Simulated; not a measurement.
## AgCl(001) slab, 2 layers, mode at q = (0, -0.5, 0) of 73.4i cm⁻¹, pattern of space group no. 7: energy from the parent against largest atomic shift, fitted and tested on a withheld row

System: AgCl(001) slab, 2 layers, mode at q = (0, -0.5, 0) of 73.4i cm⁻¹, pattern of space group no. 7, 4 Ag and 4 Cl in the cell. Cell as run: a = 3.502, b = 7.005, c = 31.139 Å, angles 90.0, 90.0, 90.0°, 8 atoms. From the study “AgCl(001) slab, 2 layers: a soft mode frozen in”.

Method: DFT LDA, scalar-relativistic, plane waves, PAW; PAW set soft_1. Settings shared by all rows: cutoff 420 eV. Each path keeps the symmetry of its pattern, so a lower phase may lie along a pattern not tried. In a sheet or slab the interpolated bending branch near Γ is rough, since the rotational sum rule isn't imposed. The interpolation holds no dipole term, so the longitudinal optical branches lack the steep rise from Γ that a polar sheet shows. The starting cell was built on a prototype and not taken from a measurement.

Computed values, one withheld:

```
largest atomic shift (Å)  energy from the parent (meV/atom)
                       0                               0.00
                    0.04                              -0.20
                    0.08                              -0.78
                    0.14                              -2.20
                    0.22                              -4.52
                    0.32                              -6.33
                    0.45                                  ?
                     0.6                              16.45
```

Choose a law, fit it, and give the withheld energy from the parent (largest atomic shift = 0.45 Å).

**Law.** Measured from the parent, where it is zero, the energy is expanded in even powers of the amplitude, as for a mode whose two signs are alike. In symbols, E = c2 u² + c4 u⁴ + c6 u⁶, with energy from the parent in meV/atom.

**Fit.** Least squares on 6 rows gives c2 = -124.747, c4 = 670.889 and c6 = -548.446.

```
largest atomic shift (Å)  computed     fit  computed − fit
                    0.04     -0.20  -0.198          -0.002
                    0.08     -0.78  -0.771          -0.009
                    0.14     -2.20  -2.191          -0.009
                    0.22     -4.52  -4.528           0.008
                    0.32     -6.33  -6.328          -0.002
                     0.6     16.45  16.450           0.000
```

The quadratic term is negative, so the parent is unstable along this mode; the fit's minimum lies at u = 0.327 Å, 6.34 meV/atom down.

**Prediction.** At largest atomic shift = 0.45 Å the law predicts -2.305 meV/atom. The computed value is -2.71 meV/atom, 0.405 below the prediction. The row lies between fitted rows, so this is an interpolation. The miss is 65 times the rms residual of the fit, 0.006.

So the prediction fails: the law follows the fitted rows but not this one.

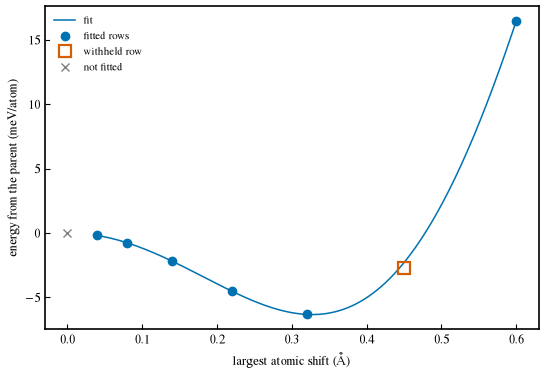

The rows, the fitted law and the withheld row.

Measured cost of this study's runs, whether or not they are used above (LDA, AgCl, cutoff 420 eV), all on 8 threads of Arm Neoverse V1, shared host:

| run | atoms | k-mesh | q-mesh | runs | wall time |
| --- | --- | --- | --- | --- | --- |
| SCF | 4 | 6×6×1 | – | 1 | 3.1 s |
| cell relaxation | 4 | 6×6×1 | – | 1 | 25 s |
| cell relaxation | 4 | 8×8×1 | – | 1 | 11 s |
| DFPT phonons | 4 | 8×8×1 | – | 1 | 63 s |
| DFPT phonons | 4 | 8×8×1 | 4×4×1 | 1 | 6.1 min |
| SCF | 8 | 6×4×1 | – | 25 | 6.8 to 13 s each |
| cell relaxation | 8 | 6×4×1 | – | 4 | 24 s to 1.9 min each |
| DFPT phonons | 8 | 6×4×1 | – | 2 | 5 to 6.4 min each |

[Logs are printed without paths, hosts, clocks, repeated set-up lines and the standing remarks that a program may print on its own settings, such as how far it seeks lower states.]

[Hosts, paths, dates, database ids (printed as entryN), source tags and the programs' standing remarks are cut or masked in the printed files.]
